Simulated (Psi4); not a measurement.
**revPBE/6-31G(d) (spherical functions) run of C3H6O2 (methyl acetate)**

What is the energy change on altering one bond length of C3H6O2 (methyl acetate) at revPBE/6-31G* (spherical functions)? 

The results are computed with Psi4 1.11.

1 further run of the same task is left out (set aside as unsound or not needed).

## 1. The molecule

C3H6O2 has 11 atoms, charge 0, and is taken as a singlet. As SMILES, `COC(C)=O`. The coordinates come from a PBE0-D4/def2-TZVP relaxation. This is one conformer, not always the lowest.

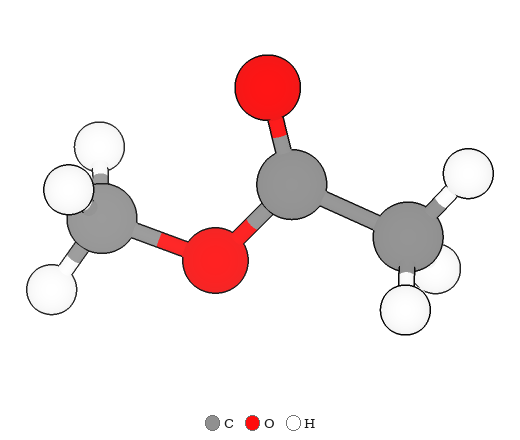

Viewed from a chosen angle; carbon grey, oxygen red, hydrogen white.

## 2. The energy at revPBE/6-31G(d) (spherical functions)

Input file c3h6o2.xyz:

```xyz
11
C3H6O2
C     -1.440600     0.996700     0.557900
O     -0.644700    -0.165700     0.353700
C      0.525400     0.044800    -0.267200
C      1.284800    -1.235300    -0.432100
O      0.892500     1.128500    -0.632400
H     -0.908700     1.724200     1.172600
H     -1.693000     1.462600    -0.395700
H     -2.340700     0.656000     1.064800
H      1.477000    -1.681300     0.545500
H      2.223600    -1.037600    -0.942800
H      0.689800    -1.949800    -1.003900
```

Input file run.py:

```python
import numpy as np
from ase.calculators.psi4 import Psi4
from ase.io import read

a = read('c3h6o2.xyz')
calc = Psi4(atoms=a, method='revpbe', basis='6-31G*', memory='1600MB', num_threads=1, charge=0, multiplicity=1, label='c3h6o2')
calc.psi4.set_options({'puream': True, 'e_convergence': 1e-09, 'd_convergence': 1e-08, 'scf_type': 'pk', 'dft_radial_points': 99, 'dft_spherical_points': 590})
a.calc = calc

print(f'energy: {a.get_potential_energy():.6f} eV')
```

The run is started by

```console
$ python run.py
```

c3h6o2.dat:

```text
[...]
  Running in c1 symmetry.
[...]
  Nuclear repulsion =  182.525134968846999
[...]
  Multiplicity = 1
[...]
  Nalpha       = 20
  Nbeta        = 20
[...]
    Number of basis functions: 82
[...]
   @RKS iter   1:  -267.94510375232414   -1.59651e-01   1.05981e-02 DIIS/ADIIS
[...]
   @RKS iter  13:  -268.29898961385908   -1.36424e-12   1.51168e-09 DIIS
[...]
    Orbital Energies [Eh]
    ---------------------
    Doubly Occupied:
       1A    -18.817706     2A    -18.756416     3A    -10.013200
       4A     -9.945728     5A     -9.901742     6A     -1.011729
       7A     -0.922385     8A     -0.696259     9A     -0.632147
      10A     -0.505577    11A     -0.437507    12A     -0.430647
      13A     -0.411885    14A     -0.379872    15A     -0.361762
      16A     -0.350427    17A     -0.318096    18A     -0.299542
      19A     -0.250525    20A     -0.212416
[...]
  @RKS Final Energy:  -268.29898961385908
   => Energetics <=
    Nuclear Repulsion Energy =            182.5251349688469986
    One-Electron Energy =                -726.6296719371341624
    Two-Electron Energy =                 311.4643433433932387
    DFT Exchange-Correlation Energy =     -35.6587959889650961
    Empirical Dispersion Energy =           0.0000000000000000
    VV10 Nonlocal Energy =                  0.0000000000000000
    Total Energy =                       -268.2989896138590780
[...]
 Multipole Moments:
 ------------------------------------------------------------------------------------
     Multipole            Electronic (a.u.)      Nuclear  (a.u.)        Total (a.u.)
 ------------------------------------------------------------------------------------
 L = 1.  Multiply by 2.5417464519 to convert [e a0] to [Debye]
 Dipole X            :          0.7113546           -1.1131248           -0.4017702
 Dipole Y            :          1.2320838           -1.7012792           -0.4691954
 Dipole Z            :         -0.5653918            0.8462131            0.2808213
 Magnitude           :                                                    0.6785457
[...]
```

Standard output:

```text
energy: -7300.787376 eV
```

Run time: 33 s. Hardware: 1 thread of Intel Xeon Platinum 8259CL at 2.50GHz (Skylake/Cascade Lake), shared host; peak memory 0.94 GiB.

## 3. The distorted shape: energy and gradient at revPBE/6-31G(d) (spherical functions)

Input file job.json:

```json
{
  "schema_name": "qcschema_input",
  "schema_version": 1,
  "molecule": {
    "schema_name": "qcschema_molecule",
    "schema_version": 2,
    "symbols": ["C", "O", "C", "C", "O", "H", "H", "H", "H", "H", "H"],
    "geometry": [-3.52646138, 0.78365998, 0.12497893, -2.02242836, -1.41295767, -0.26090315, 0.18874018, -1.01517032, -1.4342341, 1.6237982, -3.43420873, -1.74584994, 0.88245864, 1.03272588, -2.12436208, -1.71719413, 3.25826578, 2.21589285, -4.00342826, 1.66408338, -1.67706391, -5.22740387, 0.13983028, 1.0828811, 1.98700356, -4.27702659, 0.10154632, 3.39787308, -3.06060988, -2.71093307, 0.49941115, -4.78441805, -2.82639533],
    "molecular_charge": 0,
    "molecular_multiplicity": 1,
    "fix_symmetry": "c1",
    "fix_com": true,
    "fix_orientation": true
  },
  "driver": "gradient",
  "model": {
    "method": "revpbe",
    "basis": "6-31G*"
  },
  "keywords": {
    "puream": true,
    "e_convergence": 1e-09,
    "d_convergence": 1e-08,
    "scf_type": "pk",
    "dft_radial_points": 99,
    "dft_spherical_points": 590
  }
}
```

The run is started by

```console
$ psi4 --qcschema job.json -n 1 --memory 1600MB
```

stdout, cut to the lines that bear on the results:

```text
[...]
  Running in c1 symmetry.
[...]
  Nuclear repulsion =  180.049590166804535
[...]
  Multiplicity = 1
[...]
  Nalpha       = 20
  Nbeta        = 20
[...]
    Number of basis functions: 82
[...]
   @RKS iter   1:  -267.76435943858002   -1.68266e-01   1.09431e-02 ADIIS/DIIS
[...]
   @RKS iter  14:  -268.18513401408615   -7.95808e-13   1.21137e-09 DIIS
[...]
    Orbital Energies [Eh]
    ---------------------
    Doubly Occupied:
       1A    -18.842277     2A    -18.766156     3A    -10.023045
       4A     -9.995489     5A     -9.908692     6A     -1.026871
       7A     -0.933511     8A     -0.702968     9A     -0.632399
      10A     -0.503092    11A     -0.446737    12A     -0.428338
      13A     -0.421938    14A     -0.376553    15A     -0.361136
      16A     -0.353476    17A     -0.319806    18A     -0.286684
      19A     -0.234943    20A     -0.219059
[...]
  @RKS Final Energy:  -268.18513401408615
   => Energetics <=
    Nuclear Repulsion Energy =            180.0495901668045349
    One-Electron Energy =                -721.3167652203583202
    Two-Electron Energy =                 308.5628438731606025
    DFT Exchange-Correlation Energy =     -35.4808028336930192
    Empirical Dispersion Energy =           0.0000000000000000
    VV10 Nonlocal Energy =                  0.0000000000000000
    Total Energy =                       -268.1851340140861453
[...]
 Multipole Moments:
[...]
  -Total Gradient:
     Atom            X                  Y                   Z
    ------   -----------------  -----------------  -----------------
       1       -0.025681160021    -0.013626048837    -0.021547854566
       2        0.033179438459    -0.008307472652    -0.024380089118
       3       -0.015779446150     0.013683364180     0.007909616564
       4       -0.000808855135     0.004826156847    -0.000988671372
       5       -0.012795817190    -0.033055714675     0.012532237474
       6        0.034288453871     0.043389376906     0.037453763803
       7       -0.007883586339    -0.013996006240     0.000709787214
       8        0.000907197314    -0.002782694442    -0.012899953321
       9       -0.002200513600     0.004474434268    -0.006648393221
      10       -0.006564604928    -0.001012304048     0.003602387319
      11        0.003342603432     0.006403480158     0.004254632752
[...]
```

Run time: 42 s. Hardware: 1 thread of Intel Xeon Platinum 8259CL at 2.50GHz (Skylake/Cascade Lake), shared host; peak memory 0.93 GiB.

## 4. Summary of results

At revPBE/6-31G* (spherical functions):

| quantity | value |
| --- | --- |
| first shape: total energy | -268.29899 Eh |
| first shape: dipole moment | 1.72 D |
| first shape: HOMO energy | -5.78 eV |
| first shape: LUMO energy | -0.25 eV |
| first shape: HOMO–LUMO gap | 5.53 eV |
| distorted shape: total energy | -268.18513 Eh |
| distorted shape: dipole moment | 2.36 D |
| distorted shape: HOMO energy | -5.96 eV |
| distorted shape: LUMO energy | -2.37 eV |
| distorted shape: HOMO–LUMO gap | 3.59 eV |
| distorted shape: largest force on an atom | 3.435 eV/Å |
| energy change with the C1–H6 bond stretched from 1.091 to 1.964 Å | 3.098 eV |

**Reading.** One bond (distorted shape) is far stretched, which a spin-restricted single reference describes badly; a broken-symmetry solution may lie lower. With the C1–H6 bond stretched from 1.091 to 1.964 Å the energy rises by 3.10 eV (299 kJ/mol). The first shape isn't relaxed at this level, so the change isn't measured from a minimum. A restricted reference can't describe the breaking bond well at this length.
